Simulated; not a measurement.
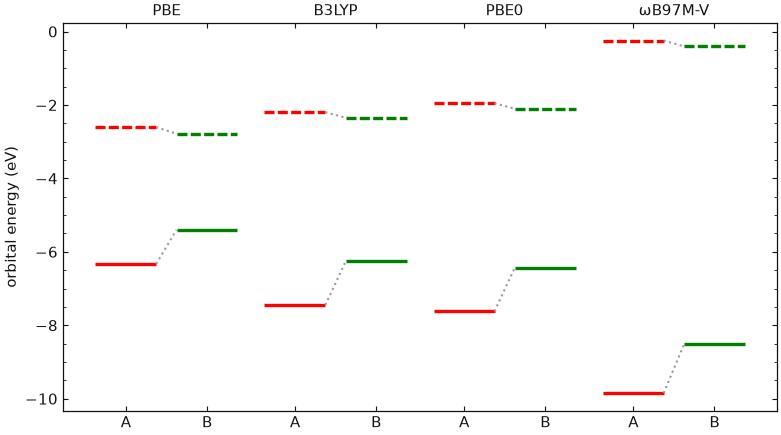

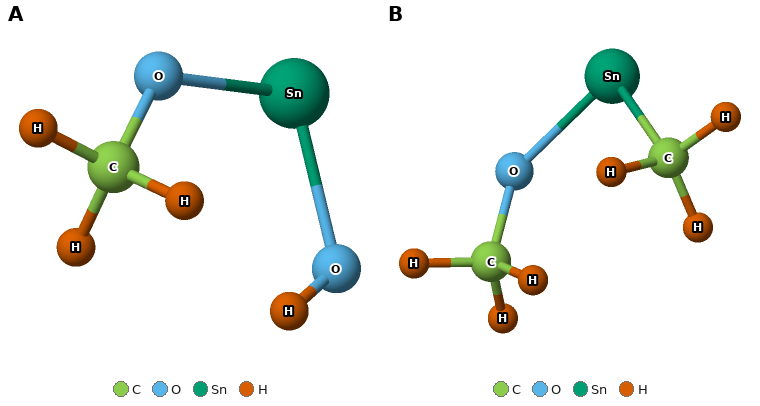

One change: A, CH₄O₂Sn (SMILES C[O][Sn][OH]), becomes B, C₂H₆OSn (SMILES C[O][Sn][CH3]). OH on Sn is replaced by CH₃. HOMO (solid) and LUMO (dashed) computed in def2-TZVPP at PBE0-D4/def2-TZVP geometries, both minima by their frequencies, gas phase.

**What does the change do to HOMO and LUMO?**

PBE: the HOMO rises by 0.93 eV, the LUMO falls by 0.18 eV, and the separation goes from 3.72 to 2.62 eV. B3LYP: the HOMO rises by 1.19 eV, the LUMO falls by 0.15 eV, and the separation goes from 5.25 to 3.91 eV. PBE0: the HOMO rises by 1.19 eV, the LUMO falls by 0.15 eV, and the separation goes from 5.66 to 4.33 eV. ωB97M-V: the HOMO rises by 1.32 eV, the LUMO falls by 0.16 eV, and the separation goes from 9.60 to 8.12 eV.

**Do the functionals agree on the effect?**

They agree on the direction for both levels; the HOMO shift lies between 0.93 and 1.32 eV and the LUMO shift between −0.18 and −0.15 eV, while the separations themselves differ by up to 5.9 eV between functionals.

Caveats: core potentials past krypton; spin-orbit coupling is left out, and with Sn it can shift these values; one conformer of each flexible molecule.
